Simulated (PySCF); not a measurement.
# C₂H₇AlClFO: core binding energies at several levels of theory

Aim: compute the core binding energies of C₂H₇AlClFO (`C[O+](CF)[AlH2-][Cl]`) at several levels, and see how far they spread and what each costs.

Programs: PySCF 2.14.0, with density-fitted response routines of our own. Each step states its level of theory. These are calculated values for one molecule in the gas phase, unless marked as measured. Atoms count from 0, in the outputs and in this text.

**1. Starting geometry**

13 atoms, charge 0, multiplicity 1; geometry from: GFN2-xTB. The atoms were then displaced at random by about 0.01 Å, so the start is not that level's minimum.

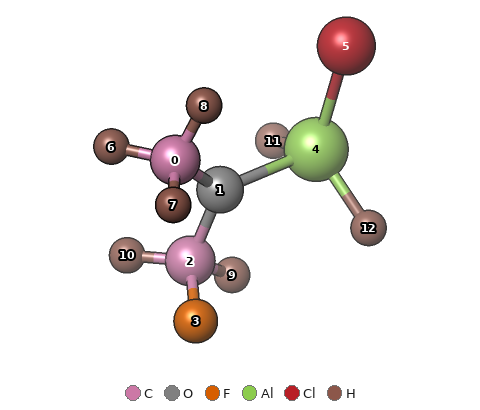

As it starts; carbon pink, oxygen grey, fluorine orange, aluminium green, chlorine red, hydrogen brown, atoms numbered.

**2. Optimising the geometry at PBE0-D3(BJ)/def2-SVP**

The job: settings as JSON, then the geometry in Å.

```
{"job": {"xc": "PBE0", "basis": "def2-SVP", "d3": "d3bj", "grid": 1, "shake": 0.01, "kind": "geom"}, "charge": 0, "multiplicity": 1}
C     -0.005650     1.524250    -0.095330
O     -0.029740     0.123230    -0.017410
C     -1.291350    -0.460530    -0.079630
F     -1.980540    -0.073100     0.998370
Al     1.368720    -1.216490     0.111080
Cl     3.084200    -0.109880     0.170820
H     -0.455970     1.869340    -1.046770
H     -0.568180     1.984910     0.730290
H      1.014700     1.863710    -0.028840
H     -1.124400    -1.544320    -0.006930
H     -1.842140    -0.163330    -0.959310
H      0.990750    -1.934130    -1.203050
H      0.845430    -1.880560     1.416390
```

Started as:

```bash
$ OMP_NUM_THREADS=1 python probes_run.py task.json out
```

This one command runs all jobs of the session in turn.

Standard output:

```text
step   0  E = -957.22828403  max force = 0.028491
step   1  E = -957.23741518  max force = 0.005665
step   2  E = -957.23790142  max force = 0.002810
step   3  E = -957.23792781  max force = 0.001894
step   4  E = -957.23802815  max force = 0.001783
step   5  E = -957.23806574  max force = 0.000277
step   6  E = -957.23808462  max force = 0.000923
step   7  E = -957.23809760  max force = 0.001142
step   8  E = -957.23811721  max force = 0.000577
step   9  E = -957.23813077  max force = 0.000239
optimisation converged
```

Run time: 71 s. Hardware: 1 thread of Arm Neoverse V1, shared host; peak memory 0.5 GiB.

The steps of the relaxation:

```
step  energy from step 0 (eV)  largest force component (eV/Å)
   0                   0.0000                          1.4651
   1                  -0.2485                          0.2913
   2                  -0.2617                          0.1445
   3                  -0.2624                          0.0974
   4                  -0.2652                          0.0917
   5                  -0.2662                          0.0142
   6                  -0.2667                          0.0475
   7                  -0.2670                          0.0587
   8                  -0.2676                          0.0297
   9                  -0.2679                          0.0123
```

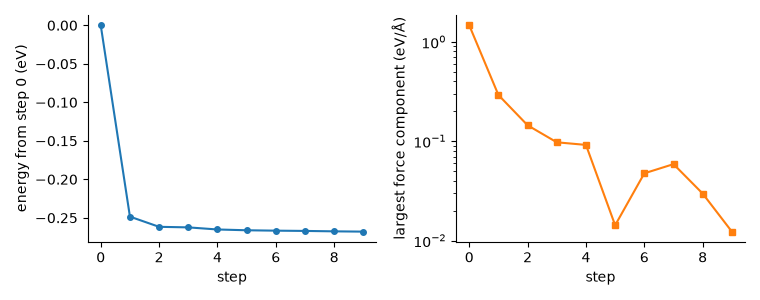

Energy and force, step by step.

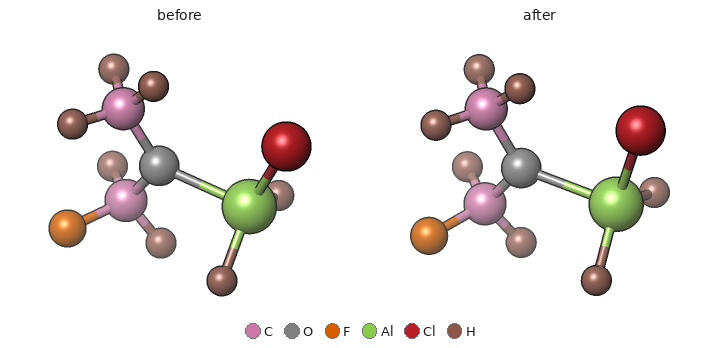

The geometry before (left) and after (right).

Distances of close pairs at the start and the end, largest changes first:

```
   bond  before (Å)  after (Å)  change (Å)
Al4–Cl5       2.042      2.147      +0.105
 O1–Al4       1.941      2.017      +0.076
Al4–H11       1.544      1.592      +0.048
Al4–H12       1.555      1.588      +0.033
  C0–O1       1.403      1.433      +0.030
 C2–H10       1.080      1.103      +0.024
  C0–H8       1.077      1.096      +0.018
  C2–F3       1.337      1.348      +0.011
```

The next job starts from the end point, and lists it.

```
                         at the end point                value
  point group (found at 0.08 Å tolerance)                   C1
rotational constants (GHz, main isotopes)  4.504, 1.101, 0.956
                        dipole moment (D)                 4.94
```

**3. Core holes by ΔSCF: SCAN, X2C**

The job: settings as JSON, then the geometry in Å.

```
{"job": {"kind": "xps"}, "charge": 0, "multiplicity": 1}
C     -0.047004     1.503658    -0.117684
O     -0.104226     0.074756    -0.021585
C     -1.387679    -0.475649    -0.017055
F     -2.025006    -0.153747     1.125834
Al     1.452456    -1.202886     0.096937
Cl     3.047712     0.233843     0.089356
H     -0.464556     1.818174    -1.086104
H     -0.612015     1.945147     0.713337
H      1.012430     1.775342    -0.053260
H     -1.264421    -1.567414    -0.088038
H     -1.960595    -0.078766    -0.872264
H      1.224012    -1.988458    -1.269267
H      1.136043    -1.900828     1.488274
```

Method: delta-SCF UKS SCAN, pcX-2 on the ionised atom, pcseg-1 elsewhere, spin-free X2C.

Standard output:

```text
ground state, core basis on atom 0 (C), 158 functions
  cycle   1  E = -959.81972297  |g| = 5.79e-01
  cycle   2  E = -959.75663423  |g| = 8.46e-01
  cycle   3  E = -959.88626737  |g| = 9.68e-02
  cycle   4  E = -959.88799407  |g| = 2.82e-02
  cycle   5  E = -959.88821254  |g| = 7.23e-03
  cycle   6  E = -959.88822443  |g| = 1.30e-03
  cycle   7  E = -959.88822773  |g| = 6.41e-04
  cycle   8  E = -959.88822406  |g| = 2.46e-04
  E(ground) = -959.92885285 Eh
hole in C 1s of atom 0
  cycle   1  E = -948.55213848  |g| = 1.50e+00
  cycle   2  E = -945.91674804  |g| = 2.48e+00
  cycle   3  E = -948.82102816  |g| = 7.95e-01
  cycle   4  E = -949.01772153  |g| = 4.66e-01
  cycle   5  E = -949.09538243  |g| = 1.27e-01
  cycle   6  E = -949.10021682  |g| = 5.02e-02
  cycle   7  E = -949.10110357  |g| = 1.61e-02
  cycle   8  E = -949.10119581  |g| = 5.27e-03
  cycle   9  E = -949.10121770  |g| = 2.41e-03
  cycle  10  E = -949.10122182  |g| = 1.43e-03
  cycle  11  E = -949.10122610  |g| = 3.82e-04
  E(ion) = -949.14088825 Eh   <S^2> = 0.7738   hole on atom = 1.000   binding energy = 293.555 eV
ground state, core basis on atom 1 (O), 158 functions
  cycle   1  E = -959.91703043  |g| = 9.90e-02
  cycle   2  E = -959.91627468  |g| = 7.80e-02
  cycle   3  E = -959.91680054  |g| = 5.75e-02
  cycle   4  E = -959.91734618  |g| = 6.33e-03
  cycle   5  E = -959.91735525  |g| = 8.26e-04
  cycle   6  E = -959.91735812  |g| = 2.56e-04
  E(ground) = -959.95575071 Eh
hole in O 1s of atom 1
  cycle   1  E = -939.20693210  |g| = 2.23e+00
  cycle   2  E = -936.34526287  |g| = 2.93e+00
  cycle   3  E = -939.56072304  |g| = 9.27e-01
  cycle   4  E = -939.98772688  |g| = 3.51e-01
  cycle   5  E = -940.01834239  |g| = 1.99e-01
  cycle   6  E = -940.02964630  |g| = 6.36e-02
  cycle   7  E = -940.03114800  |g| = 6.38e-03
  cycle   8  E = -940.03116904  |g| = 2.60e-03
  cycle   9  E = -940.03117069  |g| = 8.58e-04
  cycle  10  E = -940.03117181  |g| = 3.13e-04
  E(ion) = -940.07020809 Eh   <S^2> = 0.7626   hole on atom = 1.000   binding energy = 541.113 eV
ground state, core basis on atom 2 (C), 158 functions
  cycle   1  E = -959.89163310  |g| = 9.19e-02
  cycle   2  E = -959.88952705  |g| = 1.31e-01
  cycle   3  E = -959.89246320  |g| = 2.15e-02
  cycle   4  E = -959.89253244  |g| = 9.31e-03
  cycle   5  E = -959.89254599  |g| = 1.20e-03
  cycle   6  E = -959.89254767  |g| = 2.20e-04
  E(ground) = -959.93307143 Eh
hole in C 1s of atom 2
  cycle   1  E = -948.47110745  |g| = 1.50e+00
  cycle   2  E = -940.60869833  |g| = 3.52e+00
  cycle   3  E = -948.60931980  |g| = 8.85e-01
  cycle   4  E = -948.91517921  |g| = 5.20e-01
  cycle   5  E = -948.99777744  |g| = 1.88e-01
  cycle   6  E = -949.01049999  |g| = 4.79e-02
  cycle   7  E = -949.01181062  |g| = 1.27e-02
  cycle   8  E = -949.01192507  |g| = 4.52e-03
  cycle   9  E = -949.01194034  |g| = 1.95e-03
  cycle  10  E = -949.01194338  |g| = 1.83e-03
  cycle  11  E = -949.01194417  |g| = 7.62e-04
  cycle  12  E = -949.01194541  |g| = 2.74e-04
  E(ion) = -949.05286628 Eh   <S^2> = 0.7730   hole on atom = 1.000   binding energy = 296.065 eV
ground state, core basis on atom 3 (F), 158 functions
  cycle   1  E = -959.93290217  |g| = 1.17e-01
  cycle   2  E = -959.93260785  |g| = 5.89e-02
  cycle   3  E = -959.93254809  |g| = 6.32e-02
  cycle   4  E = -959.93308602  |g| = 6.95e-03
  cycle   5  E = -959.93309517  |g| = 9.50e-04
  cycle   6  E = -959.93309544  |g| = 2.73e-04
  E(ground) = -959.97637650 Eh
hole in F 1s of atom 3
  cycle   1  E = -933.53931610  |g| = 2.58e+00
  cycle   2  E = -931.84881579  |g| = 2.56e+00
  cycle   3  E = -933.89421486  |g| = 9.68e-01
  cycle   4  E = -934.40228078  |g| = 2.60e-01
  cycle   5  E = -934.41996351  |g| = 8.87e-02
  cycle   6  E = -934.42282462  |g| = 2.75e-02
  cycle   7  E = -934.42309723  |g| = 1.14e-02
  cycle   8  E = -934.42313972  |g| = 4.00e-03
  cycle   9  E = -934.42314464  |g| = 7.35e-04
  cycle  10  E = -934.42314700  |g| = 2.62e-04
  E(ion) = -934.47281641 Eh   <S^2> = 0.7570   hole on atom = 1.000   binding energy = 693.987 eV
ground state, core basis on atom 4 (Al), 169 functions
  cycle   1  E = -959.95814405  |g| = 2.50e-01
  cycle   2  E = -959.95714107  |g| = 1.12e-01
  cycle   3  E = -959.95670328  |g| = 1.19e-01
  cycle   4  E = -959.95892989  |g| = 1.59e-02
  cycle   5  E = -959.95896574  |g| = 4.72e-03
  cycle   6  E = -959.95896781  |g| = 5.15e-04
  cycle   7  E = -959.95896960  |g| = 1.45e-04
  E(ground) = -959.96380628 Eh
hole in Al 1s of atom 4
  cycle   1  E = -901.36688466  |g| = 3.97e+00
  cycle   2  E = -901.52298274  |g| = 2.02e+00
  cycle   3  E = -902.06221593  |g| = 6.82e-01
  cycle   4  E = -902.30648387  |g| = 3.28e-01
  cycle   5  E = -902.36493670  |g| = 1.15e-01
  cycle   6  E = -902.36905065  |g| = 5.18e-02
  cycle   7  E = -902.36998860  |g| = 1.18e-02
  cycle   8  E = -902.37007887  |g| = 3.30e-03
  cycle   9  E = -902.37008434  |g| = 9.08e-04
  cycle  10  E = -902.37008474  |g| = 4.20e-04
  E(ion) = -902.37647519 Eh   <S^2> = 0.7520   hole on atom = 1.000   binding energy = 1567.031 eV
hole in Al 2p of atom 4
  cycle   1  E = -956.70657554  |g| = 1.08e+00
  cycle   2  E = -956.62927880  |g| = 9.71e-01
  cycle   3  E = -956.92807404  |g| = 2.93e-01
  cycle   4  E = -956.98216433  |g| = 8.32e-02
  cycle   5  E = -956.98450305  |g| = 5.41e-02
  cycle   6  E = -956.98554124  |g| = 1.40e-02
  cycle   7  E = -956.98561421  |g| = 3.89e-03
  cycle   8  E = -956.98562256  |g| = 8.64e-04
  cycle   9  E = -956.98562301  |g| = 3.02e-04
  E(ion) = -956.99528595 Eh   <S^2> = 0.7514   hole on atom = 1.004   binding energy = 80.778 eV
  2p3/2 = 80.415 eV   2p1/2 = 80.916 eV
ground state, core basis on atom 5 (Cl), 169 functions
  cycle   1  E = -960.07345208  |g| = 4.85e-01
  cycle   2  E = -960.07359905  |g| = 4.37e-02
  cycle   3  E = -960.07355406  |g| = 3.50e-02
  cycle   4  E = -960.07377921  |g| = 1.31e-02
  cycle   5  E = -960.07380921  |g| = 3.81e-03
  cycle   6  E = -960.07381316  |g| = 3.35e-04
  E(ground) = -960.09712079 Eh
hole in Cl 1s of atom 5
  cycle   1  E = -854.90912596  |g| = 5.47e+00
  cycle   2  E = -855.60325079  |g| = 2.05e+00
  cycle   3  E = -856.05486653  |g| = 5.16e-01
  cycle   4  E = -856.14506587  |g| = 1.26e-01
  cycle   5  E = -856.15136245  |g| = 4.50e-02
  cycle   6  E = -856.15165236  |g| = 3.26e-02
  cycle   7  E = -856.15198142  |g| = 1.04e-02
  cycle   8  E = -856.15202256  |g| = 1.94e-03
  cycle   9  E = -856.15202396  |g| = 4.85e-04
  E(ion) = -856.18461955 Eh   <S^2> = 0.7519   hole on atom = 1.000   binding energy = 2827.603 eV
hole in Cl 2p of atom 5
  cycle   1  E = -952.04647725  |g| = 1.71e+00
  cycle   2  E = -952.20691336  |g| = 1.14e+00
  cycle   3  E = -952.50331682  |g| = 1.13e-01
  cycle   4  E = -952.50815804  |g| = 5.26e-02
  cycle   5  E = -952.50906293  |g| = 3.50e-02
  cycle   6  E = -952.50945600  |g| = 9.79e-03
  cycle   7  E = -952.50949349  |g| = 2.86e-03
  cycle   8  E = -952.50949683  |g| = 4.07e-04
  E(ion) = -952.54202079 Eh   <S^2> = 0.7516   hole on atom = 1.001   binding energy = 205.585 eV
  2p3/2 = 205.013 eV   2p1/2 = 206.667 eV
```

It took 62 s on 1 thread of Arm Neoverse V1, shared host; peak memory 0.71 GiB.

Binding energies by hole, beside the orbital energy of the ground state; the difference holds orbital relaxation and, for a density functional, its self-interaction error:

```
       hole  stands for                     environment  ΔSCF (eV; 2p as the shell's mean)  −ε (eV)   ⟨S²⟩
  C1s on C0          C0       methyl carbon bonded to O                             293.56    276.1  0.774
  O1s on O1          O1  donor oxygen of a Lewis adduct                             541.11    519.6  0.763
  C1s on C2          C2       sp3 CH2 bonded to F and O                             296.07    278.4  0.773
  F1s on F3          F3       fluorine on an sp3 carbon                             693.99    667.8  0.757
Al1s on Al4         Al4  aluminium bonded to Cl, O, 2 H                            1567.03   1518.3  0.752
Al2p on Al4         Al4  aluminium bonded to Cl, O, 2 H                              80.58     70.8  0.751
Cl1s on Cl5         Cl5           chlorine bonded to Al                            2827.60   2762.6  0.752
Cl2p on Cl5         Cl5           chlorine bonded to Al                             205.56    192.5  0.752
```

With the spin-orbit splitting: Al4 2p3/2 80.42, 2p1/2 80.92 eV; Cl5 2p3/2 205.01, 2p1/2 206.67 eV. The table gives each 2p level as the mean over the whole 2p shell (two parts 2p3/2, one part 2p1/2), which differs a little from the single hole in the log.

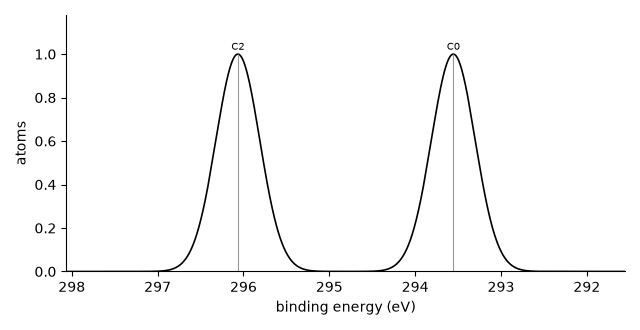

The C1s photoelectron lines, weighted by the number of atoms. Lines are broadened to a width of 0.60 eV (Gaussian).

**4. Core-electron binding energies: B3LYP, X2C**

The job, as its differences from that of step 3:

```diff
@@ -1,2 +1,2 @@
-{"job": {"kind": "xps"}, "charge": 0, "multiplicity": 1}
+{"job": {"kind": "xps", "xc": "B3LYP"}, "charge": 0, "multiplicity": 1}
 C     -0.047004     1.503658    -0.117684
```

Method: delta-SCF UKS B3LYP, pcX-2 on the ionised atom, pcseg-1 elsewhere, spin-free X2C.

Standard output:

```text
ground state, core basis on atom 0 (C), 158 functions
  cycle   1  E = -959.91477628  |g| = 6.13e-01
  cycle   2  E = -959.86028599  |g| = 8.47e-01
  cycle   3  E = -959.99053375  |g| = 6.96e-02
  cycle   4  E = -959.99136726  |g| = 2.58e-02
  cycle   5  E = -959.99154099  |g| = 6.26e-03
  cycle   6  E = -959.99154914  |g| = 3.03e-03
  cycle   7  E = -959.99154876  |g| = 3.21e-04
  E(ground) = -959.99179779 Eh
hole in C 1s of atom 0
  cycle   1  E = -948.65784013  |g| = 1.50e+00
  cycle   2  E = -946.27027360  |g| = 2.41e+00
  cycle   3  E = -948.95047818  |g| = 7.56e-01
  cycle   4  E = -949.14050415  |g| = 3.95e-01
  cycle   5  E = -949.19754452  |g| = 9.95e-02
  cycle   6  E = -949.20086732  |g| = 3.20e-02
  cycle   7  E = -949.20124529  |g| = 9.03e-03
  cycle   8  E = -949.20127576  |g| = 2.28e-03
  cycle   9  E = -949.20127743  |g| = 9.76e-04
  cycle  10  E = -949.20127882  |g| = 4.33e-04
  E(ion) = -949.20138223 Eh   <S^2> = 0.7611   hole on atom = 1.000   binding energy = 293.622 eV
ground state, core basis on atom 1 (O), 158 functions
  cycle   1  E = -960.01889185  |g| = 6.90e-02
  cycle   2  E = -960.01861812  |g| = 5.07e-02
  cycle   3  E = -960.01885912  |g| = 3.41e-02
  cycle   4  E = -960.01904739  |g| = 2.13e-03
  cycle   5  E = -960.01904849  |g| = 3.73e-04
  E(ground) = -960.01901854 Eh
hole in O 1s of atom 1
  cycle   1  E = -939.32525448  |g| = 2.24e+00
  cycle   2  E = -938.06104137  |g| = 2.54e+00
  cycle   3  E = -939.95487526  |g| = 6.40e-01
  cycle   4  E = -940.11164981  |g| = 2.85e-01
  cycle   5  E = -940.14092161  |g| = 1.03e-01
  cycle   6  E = -940.14394043  |g| = 3.05e-02
  cycle   7  E = -940.14431233  |g| = 4.68e-03
  cycle   8  E = -940.14432633  |g| = 2.02e-03
  cycle   9  E = -940.14432836  |g| = 6.53e-04
  cycle  10  E = -940.14432915  |g| = 1.62e-04
  E(ion) = -940.14425133 Eh   <S^2> = 0.7573   hole on atom = 1.000   binding energy = 540.820 eV
ground state, core basis on atom 2 (C), 158 functions
  cycle   1  E = -959.99473994  |g| = 7.25e-02
  cycle   2  E = -959.99382754  |g| = 9.44e-02
  cycle   3  E = -959.99534006  |g| = 1.27e-02
  cycle   4  E = -959.99536167  |g| = 6.24e-03
  cycle   5  E = -959.99537103  |g| = 8.64e-04
  cycle   6  E = -959.99536903  |g| = 1.65e-04
  E(ground) = -959.99581852 Eh
hole in C 1s of atom 2
  cycle   1  E = -948.57679471  |g| = 1.50e+00
  cycle   2  E = -941.27878402  |g| = 3.38e+00
  cycle   3  E = -948.72722181  |g| = 8.61e-01
  cycle   4  E = -949.03767013  |g| = 4.43e-01
  cycle   5  E = -949.10339360  |g| = 1.61e-01
  cycle   6  E = -949.11174021  |g| = 4.37e-02
  cycle   7  E = -949.11274668  |g| = 1.28e-02
  cycle   8  E = -949.11281765  |g| = 5.83e-03
  cycle   9  E = -949.11283141  |g| = 1.80e-03
  cycle  10  E = -949.11283277  |g| = 6.33e-04
  cycle  11  E = -949.11283244  |g| = 2.24e-04
  E(ion) = -949.11328622 Eh   <S^2> = 0.7616   hole on atom = 1.000   binding energy = 296.129 eV
ground state, core basis on atom 3 (F), 158 functions
  cycle   1  E = -960.04133399  |g| = 8.30e-02
  cycle   2  E = -960.04114144  |g| = 4.98e-02
  cycle   3  E = -960.04127553  |g| = 3.85e-02
  cycle   4  E = -960.04147543  |g| = 2.84e-03
  cycle   5  E = -960.04147742  |g| = 6.59e-04
  cycle   6  E = -960.04147814  |g| = 9.84e-05
  E(ground) = -960.04228492 Eh
hole in F 1s of atom 3
  cycle   1  E = -933.65806155  |g| = 2.60e+00
  cycle   2  E = -932.02382602  |g| = 2.56e+00
  cycle   3  E = -934.08080352  |g| = 9.25e-01
  cycle   4  E = -934.53135178  |g| = 2.44e-01
  cycle   5  E = -934.54774036  |g| = 7.38e-02
  cycle   6  E = -934.54979608  |g| = 1.80e-02
  cycle   7  E = -934.54990798  |g| = 8.45e-03
  cycle   8  E = -934.54993272  |g| = 2.50e-03
  cycle   9  E = -934.54993573  |g| = 4.19e-04
  E(ion) = -934.55078734 Eh   <S^2> = 0.7549   hole on atom = 1.000   binding energy = 693.659 eV
ground state, core basis on atom 4 (Al), 169 functions
  cycle   1  E = -960.03494191  |g| = 1.44e-01
  cycle   2  E = -960.03477573  |g| = 6.42e-02
  cycle   3  E = -960.03491523  |g| = 5.26e-02
  cycle   4  E = -960.03534515  |g| = 9.06e-03
  cycle   5  E = -960.03535681  |g| = 1.94e-03
  cycle   6  E = -960.03535759  |g| = 2.31e-04
  E(ground) = -960.03603265 Eh
hole in Al 1s of atom 4
  cycle   1  E = -901.47229881  |g| = 4.02e+00
  cycle   2  E = -901.78312976  |g| = 1.93e+00
  cycle   3  E = -902.29204371  |g| = 5.68e-01
  cycle   4  E = -902.44418402  |g| = 2.69e-01
  cycle   5  E = -902.48751199  |g| = 6.02e-02
  cycle   6  E = -902.48871576  |g| = 3.03e-02
  cycle   7  E = -902.48903501  |g| = 6.23e-03
  cycle   8  E = -902.48905641  |g| = 9.22e-04
  cycle   9  E = -902.48905803  |g| = 2.51e-04
  E(ion) = -902.48970631 Eh   <S^2> = 0.7517   hole on atom = 1.000   binding energy = 1565.915 eV
hole in Al 2p of atom 4
  cycle   1  E = -956.79200264  |g| = 1.08e+00
  cycle   2  E = -956.79800461  |g| = 8.75e-01
  cycle   3  E = -957.03575250  |g| = 2.23e-01
  cycle   4  E = -957.06602888  |g| = 5.94e-02
  cycle   5  E = -957.06766933  |g| = 2.94e-02
  cycle   6  E = -957.06798802  |g| = 5.59e-03
  cycle   7  E = -957.06800364  |g| = 1.05e-03
  cycle   8  E = -957.06800395  |g| = 3.01e-04
  E(ion) = -957.06864638 Eh   <S^2> = 0.7513   hole on atom = 1.003   binding energy = 80.747 eV
  2p3/2 = 80.505 eV   2p1/2 = 80.944 eV
ground state, core basis on atom 5 (Cl), 169 functions
  cycle   1  E = -960.17437053  |g| = 2.63e-01
  cycle   2  E = -960.17454281  |g| = 3.91e-02
  cycle   3  E = -960.17458562  |g| = 2.36e-02
  cycle   4  E = -960.17467147  |g| = 8.62e-03
  cycle   5  E = -960.17468390  |g| = 2.00e-03
  cycle   6  E = -960.17468515  |g| = 9.76e-05
  E(ground) = -960.17524897 Eh
hole in Cl 1s of atom 5
  cycle   1  E = -855.10515111  |g| = 5.52e+00
  cycle   2  E = -855.82318631  |g| = 2.03e+00
  cycle   3  E = -856.28269580  |g| = 4.70e-01
  cycle   4  E = -856.34720876  |g| = 1.08e-01
  cycle   5  E = -856.35184924  |g| = 1.74e-02
  cycle   6  E = -856.35194161  |g| = 7.77e-03
  cycle   7  E = -856.35196081  |g| = 2.50e-03
  cycle   8  E = -856.35196309  |g| = 1.78e-04
  E(ion) = -856.35282448 Eh   <S^2> = 0.7511   hole on atom = 1.000   binding energy = 2825.152 eV
hole in Cl 2p of atom 5
  cycle   1  E = -952.17219250  |g| = 1.66e+00
  cycle   2  E = -952.36161838  |g| = 1.10e+00
  cycle   3  E = -952.63050985  |g| = 6.48e-02
  cycle   4  E = -952.63221116  |g| = 3.08e-02
  cycle   5  E = -952.63256649  |g| = 1.39e-02
  cycle   6  E = -952.63263330  |g| = 2.21e-03
  cycle   7  E = -952.63263504  |g| = 5.54e-04
  cycle   8  E = -952.63263542  |g| = 1.48e-04
  E(ion) = -952.63340412 Eh   <S^2> = 0.7517   hole on atom = 1.001   binding energy = 205.224 eV
  2p3/2 = 204.623 eV   2p1/2 = 206.270 eV
```

Run time: 80 s. Hardware: 1 thread of Arm Neoverse V1, shared host; peak memory 0.85 GiB.

Binding energies by hole, beside the orbital energy of the ground state; the difference holds orbital relaxation and, for a density functional, its self-interaction error:

```
       hole  stands for                     environment  ΔSCF (eV; 2p as the shell's mean)  −ε (eV)   ⟨S²⟩
  C1s on C0          C0       methyl carbon bonded to O                             293.62    279.5  0.761
  O1s on O1          O1  donor oxygen of a Lewis adduct                             540.82    523.7  0.757
  C1s on C2          C2       sp3 CH2 bonded to F and O                             296.13    281.8  0.762
  F1s on F3          F3       fluorine on an sp3 carbon                             693.66    673.2  0.755
Al1s on Al4         Al4  aluminium bonded to Cl, O, 2 H                            1565.92   1527.4  0.752
Al2p on Al4         Al4  aluminium bonded to Cl, O, 2 H                              80.65     72.9  0.751
Cl1s on Cl5         Cl5           chlorine bonded to Al                            2825.15   2771.0  0.751
Cl2p on Cl5         Cl5           chlorine bonded to Al                             205.17    195.2  0.752
```

With the spin-orbit splitting: Al4 2p3/2 80.51, 2p1/2 80.94 eV; Cl5 2p3/2 204.62, 2p1/2 206.27 eV. The table gives each 2p level as the mean over the whole 2p shell (two parts 2p3/2, one part 2p1/2), which differs a little from the single hole in the log.

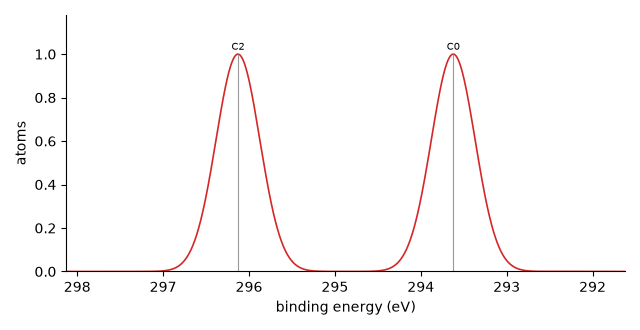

The C1s photoelectron lines, weighted by the number of atoms. Lines are broadened to a width of 0.60 eV (Gaussian).

(Continued in part 2 of 4.)
